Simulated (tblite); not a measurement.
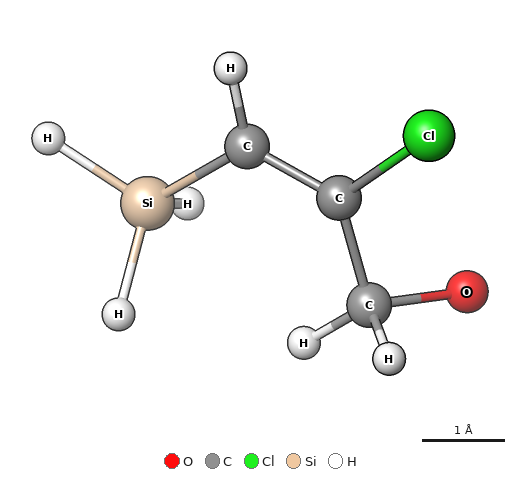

This is the input geometry for a relaxation of C₃H₆ClOSi (multiplicity 2). The picture is a ball-and-stick view, seen at a tilt.

Theory: tblite, GFN2-xTB geometry optimisation, gas phase.

```xyz
12

O    -1.8544   -1.1640    1.3526
C    -1.2582   -0.8698    0.1191
C    -0.9658    0.5822    0.0919
Cl   -2.3221    1.7331    0.2126
C     0.2615    1.0679   -0.0376
Si    1.7291   -0.0192   -0.1938
H    -0.3836   -1.5055   -0.1039
H    -2.0473   -1.0413   -0.6438
H     0.3868    2.1508   -0.0646
H     2.8971    0.7777   -0.5306
H     2.0370   -0.7355    1.0523
H     1.5211   -0.9771   -1.2802
```

**What does the optimiser find from here?**

After 184 geometry steps the energy has fallen by 48.8 kcal/mol. The largest move after the best rigid fit is that of O1, 2.47 Å. By element the largest moves are O 2.47 Å, H 1.79 Å, Si 0.53 Å, C 0.33 Å, Cl 0.13 Å. Some distances before and after: O1–Si6 4.067 → 1.644 Å, C2–Si6 3.122 → 2.623 Å, C5–Si6 1.833 → 2.038 Å, C3–Cl4 1.783 → 1.736 Å. New bonds form, among them: O1–Si6 (4.07 → 1.64 Å). Bond angles that change, for instance: C5–Si6–H12 109.7° → 179.3°, C5–Si6–H11 112.6° → 84.8°, C5–Si6–H10 109.8° → 84.8°. Among other motions, torsion angles change about C2–C3 by about 115°.

History of the run:

```
step  E − E(0), kcal/mol
   0                0.00
   1               -5.04
   2               -5.93
   3               -6.38
   4               -6.71
   5               -6.90
   6               -7.08
   7               -7.19
   8               -7.27
   9               -7.35
  10               -7.46
  19               -7.64
  28               -7.70
  37               -7.88
  47               -8.52
  56               -9.73
  65              -11.82
  74              -13.08
  83              -15.28
  92              -15.26
 102              -18.36
 111              -31.59
 120              -40.29
 129              -45.66
 138              -47.18
 147              -48.36
 157              -48.71
 166              -48.80
 175              -48.81
 184              -48.82
```

Final geometry:

```xyz
12

O     0.0507   -1.3129   -0.2196
C    -1.1936   -0.7057   -0.1627
C    -1.0094    0.7575    0.0887
Cl   -2.4481    1.7228    0.1987
C     0.2068    1.2215    0.2095
Si    1.4085   -0.4084   -0.0202
H    -1.7255   -0.8680   -1.1103
H    -1.7888   -1.1615    0.6401
H     0.5248    2.2286    0.3894
H     1.8969    0.2906   -1.2386
H     1.8017   -0.1491    1.3904
H     2.2773   -1.6162   -0.1915
```

After the run, drawn alike:

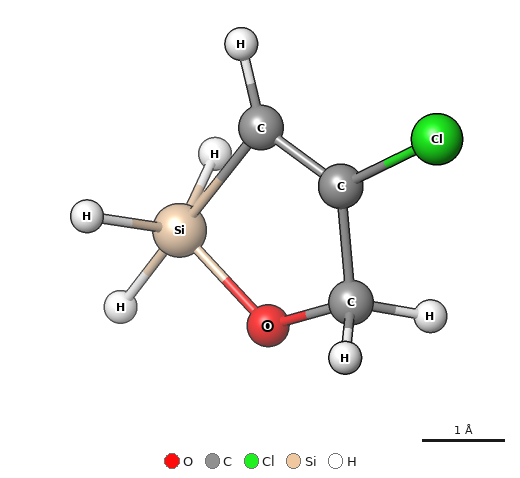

The GFN2-xTB geometry optimisation behind this (12 atoms in its input) needed 2.2 s on one thread of Arm Neoverse N1, with a peak memory of 0.18 GiB. The host was shared with other jobs, which can slow a run.
